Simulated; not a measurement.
**RbPbCl₃: elastic-constant calculation (part 1 of 2)**

- system: RbPbCl₃ (Pm-3m, 5 atoms in the cell)
- method: DFT PBEsol, scalar-relativistic, plane waves, PAW, no spin polarisation

It belongs to a series of runs on one base structure; here: elastic constants, atoms relaxed.

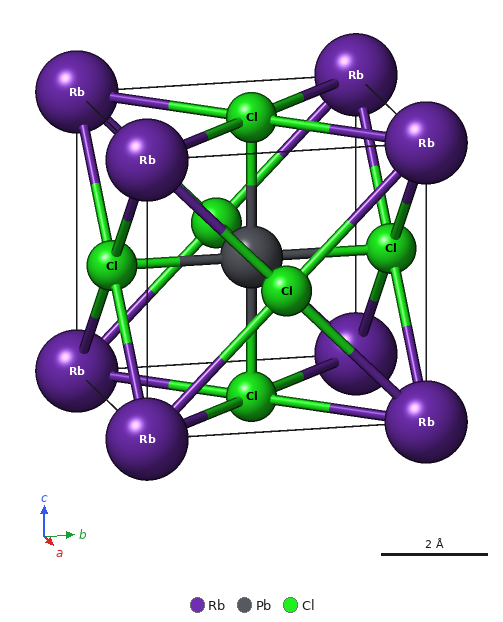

**Figure 1.** The input geometry (ball-and-stick view of the cell of the calculation, seen slightly off an axis).

## The input
```yaml
crystal:
  lattice:
    - [5.4739, 0.0, 0.0]
    - [0.0, 5.4739, 0.0]
    - [0.0, 0.0, 5.4739]
  atoms:
    - { symbol: Rb, position: [0.0, 0.0, 0.0] }
    - { symbol: Pb, position: [0.5, 0.5, 0.5] }
    - { symbol: Cl, position: [0.5, 0.5, 0.0] }
    - { symbol: Cl, position: [0.5, 0.0, 0.5] }
    - { symbol: Cl, position: [0.0, 0.5, 0.5] }
basis:
  ecutwfc: 420
kpoints:
  mp_grid: { grid: [6, 6, 6] }
hamiltonian:
  xc: pbesol
scf:
  occupations: { method: fixed }
output:
  forces: true
  stress: true
  eigenvalues: true
elastic:
  mode: relaxed_ion
  stencil: two_point
```

Command:
```bash
dft run input.yaml --threads 1 --pin off --max-ram 1228MiB --backend cpu --events-out ev --progress --plain --runs-dir out
```

## Log
```
Engine: dft, aarch64-unknown-linux-gnu
Pseudopotentials: kind: paw
Pseudopotential: Rb, paw, valence charge 9, recommended cutoff 420 eV (normal), Rb.paw
Pseudopotential: Pb, paw, valence charge 14, recommended cutoff 420 eV (normal), Pb.paw
Pseudopotential: Cl, paw, valence charge 7, recommended cutoff 420 eV (normal), Cl.paw
Functional definition: PBEsol
  exchange = pbesol_x
  correlation = pbesol_c
Crystal: 5 atoms, lattice volume = 164.018 Å³
Basis set: ecut = 420 eV, 3191 PW (Γ), exchange–correlation on 80×80×80 points (8 copies of the dense FFT grid, shifted against one another)
Bands: 27, of which v1, the nominal top of the filled ones, is band 22 counted from 1 (21 counted from 0)
Symmetry: 48 space group operations
Space group: Pm-3m (ITA 221), of the structure as read, at distance tolerance 5.5e-5 Å
k-points: 20 of 216
Non-local potential: Rb, projectors of the file, l = 0: 3, l = 1: 2, l = 2: 2
Non-local potential: Pb, projectors of the file, l = 0: 2, l = 1: 2, l = 2: 2, l = 3: 2
Non-local potential: Cl, projectors of the file, l = 0: 2, l = 1: 2, l = 2: 2
PAW form: soft (Blöchl's): semilocal exchange-correlation on the pseudo side does not see the compensation charge
PAW frozen core: Rb, regenerated for the run's functional, and the local potential with it (the file was generated under x = pbe(κ = 0.804, μ = 0.2195149727645171), c = pbe(β = 0.06672455060314922))
PAW frozen core: Pb, regenerated for the run's functional, and the local potential with it (the file was generated under x = pbe(κ = 0.804, μ = 0.2195149727645171), c = pbe(β = 0.06672455060314922))
PAW frozen core: Cl, regenerated for the run's functional, and the local potential with it (the file was generated under x = pbe(κ = 0.804, μ = 0.2195149727645171), c = pbe(β = 0.06672455060314922))
PAW one-centre angular grid: Rb, 110 points (default); XC on 64 Gauss nodes
PAW one-centre angular grid: Pb, 590 points (default); XC on 64 Gauss nodes
PAW one-centre angular grid: Cl, 110 points (default); XC on 64 Gauss nodes
Initial density: superposition of atomic densities (neutral atoms: chi_scale 0, normalization atom), corrected by the library's trained network
Initial wavefunctions: pseudopotential atomic-orbital guess
Functional: x = pbesol(κ = 0.804, μ = 0.12345679012345678), c = pbesol(β = 0.046)
SCF iter   1: F=—  HF=-18161.436980 eV  |F-HF|=—  |Δ(HF+E_count)|=         —  Δρ=3.26e-3  dr2=2.60e-2  ethr=1.77e-3  ⟨swp⟩=5.0  Hψ=2303  notcnv=0  defer=52
preconditioner: auto → Resta (q_TF=auto, 2.191 Å⁻¹)  ε∞=2.9  [insulator: Δε(μ)=1.433 eV  Ē_g=13.749 eV  n_scr=26 (ndim 8)  ℏωp=18.8 eV  f_vac=0.086  ε∞_Penn≈2.9]
SCF iter   2: F=—  HF=-18161.429243 eV  |F-HF|=—  |Δ(HF+E_count)|=   7.74e-3  Δρ=1.05e-3  dr2=2.10e-3  ethr=5.91e-5  ⟨swp⟩=2.0  Hψ=889  notcnv=0  defer=58
SCF iter   3: F=—  HF=-18161.428968 eV  |F-HF|=—  |Δ(HF+E_count)|=   2.75e-4  Δρ=3.41e-4  dr2=1.57e-4  ethr=4.78e-6  ⟨swp⟩=2.6  Hψ=937  notcnv=0  defer=57
SCF iter   4: F=—  HF=-18161.429041 eV  |F-HF|=—  |Δ(HF+E_count)|=   7.34e-5  Δρ=6.59e-5  dr2=8.66e-6  ethr=3.56e-7  ⟨swp⟩=2.5  Hψ=843  notcnv=0  defer=56
SCF iter   5: F=—  HF=-18161.429044 eV  |F-HF|=—  |Δ(HF+E_count)|=   2.48e-6  Δρ=1.61e-5  dr2=5.85e-7  ethr=1.97e-8  ⟨swp⟩=2.5  Hψ=906  notcnv=0  defer=41
SCF iter   6: F=—  HF=-18161.429038 eV  |F-HF|=—  |Δ(HF+E_count)|=   5.71e-6  Δρ=2.45e-6  dr2=1.65e-8  ethr=1.33e-9  ⟨swp⟩=2.0  Hψ=839  notcnv=0  defer=31
SCF iter   7: F=—  HF=-18161.429038 eV  |F-HF|=—  |Δ(HF+E_count)|=   1.22e-8  Δρ=5.68e-7  dr2=7.17e-10  ethr=3.76e-11  ⟨swp⟩=2.0  Hψ=937  notcnv=0  defer=31
SCF iter   8: F=—  HF=-18161.429038 eV  |F-HF|=—  |Δ(HF+E_count)|=  7.17e-10  Δρ=1.09e-7  dr2=2.10e-11  ethr=1.63e-12  ⟨swp⟩=2.0  Hψ=792  notcnv=0  defer=31
SCF iter   9: F=—  HF=-18161.429038 eV  |F-HF|=—  |Δ(HF+E_count)|=  5.82e-11  Δρ=1.71e-8  dr2=5.14e-13  ethr=4.76e-14 (applied; sched 1.00e-12)  ⟨swp⟩=2.0  Hψ=876  notcnv=0  defer=31
SCF iter  10: F=-18161.429038 eV  HF=-18161.429038 eV  |F-HF|=3.64e-12  |Δ(HF+E_count)|=  7.28e-12  Δρ=2.88e-9  dr2=1.44e-14  ethr=1.00e-12  ⟨swp⟩=13.1  Hψ=3238  notcnv=0
SCF 1 converged in 10 iterations: F = -18161.429038 eV  dr2 = 1.44e-14
  greatest PAW one-centre occupation: 0.983 electrons in one spin orbital (limit 2), on the Pb atom at site 1 (counted from 0), in its partial waves of l = 2
Crystal: 5 atoms, lattice volume = 163.690 Å³
Symmetry: 16 space group operations
k-points: 40 of 216
Initial density: handed on by an earlier stage of this run
Initial wavefunctions: those handed on with the density
iter 1 solved again at ethr=9.78e-8 eV; its pass at ethr=3.10e-3 eV (dr2=4.30e-5 eV) is discarded
SCF iter   1: F=—  HF=-18161.424644 eV  |F-HF|=—  |Δ(HF+E_count)|=         —  Δρ=7.02e-5  dr2=1.69e-5  ethr=9.78e-8  ⟨swp⟩=3.1  Hψ=5265  notcnv=0  defer=112
preconditioner: auto → Resta (q_TF=auto, 2.192 Å⁻¹)  ε∞=2.9  [insulator: Δε(μ)=1.471 eV  Ē_g=13.782 eV  n_scr=26 (ndim 8)  ℏωp=18.8 eV  f_vac=0.076  ε∞_Penn≈2.9]
SCF iter   2: F=—  HF=-18161.424626 eV  |F-HF|=—  |Δ(HF+E_count)|=   1.79e-5  Δρ=3.98e-5  dr2=4.84e-6  ethr=3.84e-8  ⟨swp⟩=2.4  Hψ=1432  notcnv=0  defer=55
SCF iter   3: F=—  HF=-18161.424622 eV  |F-HF|=—  |Δ(HF+E_count)|=   3.99e-6  Δρ=9.91e-6  dr2=3.70e-7  ethr=1.10e-8  ⟨swp⟩=2.2  Hψ=1587  notcnv=0  defer=52
SCF iter   4: F=—  HF=-18161.424621 eV  |F-HF|=—  |Δ(HF+E_count)|=   1.20e-6  Δρ=3.06e-6  dr2=2.07e-8  ethr=8.41e-10  ⟨swp⟩=2.0  Hψ=1549  notcnv=0  defer=44
SCF iter   5: F=—  HF=-18161.424621 eV  |F-HF|=—  |Δ(HF+E_count)|=   1.44e-8  Δρ=4.90e-7  dr2=5.22e-10  ethr=4.71e-11  ⟨swp⟩=2.0  Hψ=1602  notcnv=0  defer=44
SCF iter   6: F=—  HF=-18161.424621 eV  |F-HF|=—  |Δ(HF+E_count)|=  7.97e-10  Δρ=1.68e-7  dr2=8.87e-11  ethr=1.19e-12  ⟨swp⟩=2.5  Hψ=1778  notcnv=0  defer=44
SCF iter   7: F=—  HF=-18161.424621 eV  |F-HF|=—  |Δ(HF+E_count)|=  6.91e-11  Δρ=5.96e-8  dr2=1.10e-11  ethr=2.02e-13 (applied; sched 1.00e-12)  ⟨swp⟩=2.0  Hψ=1670  notcnv=0  defer=44
SCF iter   8: F=—  HF=-18161.424621 eV  |F-HF|=—  |Δ(HF+E_count)|=  2.55e-11  Δρ=1.43e-8  dr2=6.03e-13  ethr=2.49e-14 (applied; sched 1.00e-12)  ⟨swp⟩=2.0  Hψ=1590  notcnv=0  defer=44
SCF iter   9: F=-18161.424621 eV  HF=-18161.424621 eV  |F-HF|=3.64e-12  |Δ(HF+E_count)|=  7.28e-12  Δρ=3.87e-9  dr2=3.43e-14  ethr=1.00e-12  ⟨swp⟩=5.0  Hψ=4227  notcnv=0
SCF 2 converged in 9 iterations: F = -18161.424621 eV  dr2 = 3.43e-14
Crystal: 5 atoms, lattice volume = 164.346 Å³
iter 1 solved again at ethr=4.84e-12 eV; its pass at ethr=3.10e-3 eV (dr2=2.13e-9 eV) is discarded
SCF iter   1: F=—  HF=-18161.433132 eV  |F-HF|=—  |Δ(HF+E_count)|=         —  Δρ=5.33e-6  dr2=1.94e-9  ethr=4.84e-12  ⟨swp⟩=3.4  Hψ=5457  notcnv=0  defer=45
preconditioner: auto → Resta (q_TF=auto, 2.190 Å⁻¹)  ε∞=2.9  [insulator: Δε(μ)=1.488 eV  Ē_g=13.771 eV  n_scr=26 (ndim 8)  ℏωp=18.8 eV  f_vac=0.076  ε∞_Penn≈2.9]
SCF iter   2: F=—  HF=-18161.433121 eV  |F-HF|=—  |Δ(HF+E_count)|=   1.07e-5  Δρ=2.67e-6  dr2=4.58e-10  ethr=4.41e-12  ⟨swp⟩=2.0  Hψ=1920  notcnv=0  defer=45
SCF iter   3: F=—  HF=-18161.433122 eV  |F-HF|=—  |Δ(HF+E_count)|=   4.16e-7  Δρ=3.12e-7  dr2=3.15e-11  ethr=1.04e-12  ⟨swp⟩=2.0  Hψ=1920  notcnv=0  defer=45
SCF iter   4: F=—  HF=-18161.433122 eV  |F-HF|=—  |Δ(HF+E_count)|=   4.94e-9  Δρ=5.30e-8  dr2=3.81e-12  ethr=7.16e-14 (applied; sched 1.00e-12)  ⟨swp⟩=2.0  Hψ=1592  notcnv=0  defer=45
SCF iter   5: F=—  HF=-18161.433122 eV  |F-HF|=—  |Δ(HF+E_count)|=  4.73e-11  Δρ=1.26e-8  dr2=2.66e-13  ethr=8.66e-15 (applied; sched 1.00e-12)  ⟨swp⟩=2.0  Hψ=1542  notcnv=0  defer=45
SCF iter   6: F=-18161.433122 eV  HF=-18161.433122 eV  |F-HF|=7.28e-12  |Δ(HF+E_count)|=  7.28e-12  Δρ=4.25e-9  dr2=2.27e-14  ethr=1.00e-12  ⟨swp⟩=4.5  Hψ=3768  notcnv=0
SCF 3 converged in 6 iterations: F = -18161.433122 eV  dr2 = 2.27e-14
Crystal: 5 atoms, lattice volume = 164.017 Å³
Symmetry: 8 space group operations
k-points: 52 of 216
iter 1 solved again at ethr=2.68e-8 eV; its pass at ethr=3.10e-3 eV (dr2=1.18e-5 eV) is discarded
SCF iter   1: F=—  HF=-18161.429043 eV  |F-HF|=—  |Δ(HF+E_count)|=         —  Δρ=3.56e-5  dr2=1.99e-6  ethr=2.68e-8  ⟨swp⟩=3.0  Hψ=6956  notcnv=0  defer=129
preconditioner: auto → Resta (q_TF=auto, 2.191 Å⁻¹)  ε∞=2.9  [insulator: Δε(μ)=1.484 eV  Ē_g=13.776 eV  n_scr=26 (ndim 8)  ℏωp=18.8 eV  f_vac=0.076  ε∞_Penn≈2.9]
SCF iter   2: F=—  HF=-18161.429029 eV  |F-HF|=—  |Δ(HF+E_count)|=   1.47e-5  Δρ=2.04e-5  dr2=7.71e-7  ethr=4.52e-9  ⟨swp⟩=1.0  Hψ=1353  notcnv=0  defer=60
SCF iter   3: F=—  HF=-18161.429029 eV  |F-HF|=—  |Δ(HF+E_count)|=   2.79e-7  Δρ=3.13e-6  dr2=1.28e-8  ethr=1.75e-9  ⟨swp⟩=2.0  Hψ=2372  notcnv=0  defer=60
SCF iter   4: F=—  HF=-18161.429029 eV  |F-HF|=—  |Δ(HF+E_count)|=   1.67e-8  Δρ=5.02e-7  dr2=3.49e-10  ethr=2.91e-11  ⟨swp⟩=2.0  Hψ=2494  notcnv=0  defer=60
SCF iter   5: F=—  HF=-18161.429029 eV  |F-HF|=—  |Δ(HF+E_count)|=  4.22e-10  Δρ=1.44e-7  dr2=2.26e-11  ethr=7.93e-13 (applied; sched 1.00e-12)  ⟨swp⟩=2.0  Hψ=2496  notcnv=0  defer=60
SCF iter   6: F=—  HF=-18161.429029 eV  |F-HF|=—  |Δ(HF+E_count)|=  6.18e-11  Δρ=3.83e-8  dr2=2.70e-12  ethr=5.13e-14 (applied; sched 1.00e-12)  ⟨swp⟩=2.0  Hψ=2496  notcnv=0  defer=60
SCF iter   7: F=-18161.429029 eV  HF=-18161.429029 eV  |F-HF|=3.64e-12  |Δ(HF+E_count)|=  3.64e-12  Δρ=7.91e-9  dr2=7.81e-14  ethr=1.00e-12  ⟨swp⟩=4.0  Hψ=6312  notcnv=0
SCF 4 converged in 7 iterations: F = -18161.429029 eV  dr2 = 7.81e-14
iter 1 solved again at ethr=1.00e-12 eV; its pass at ethr=3.10e-3 eV (dr2=9.55e-11 eV) is discarded
```

Cost: the PBEsol elastic-constant run behind this (5 atoms in its input) took 1.9 min of wall time on one thread (processor not recorded). The program was a development build.
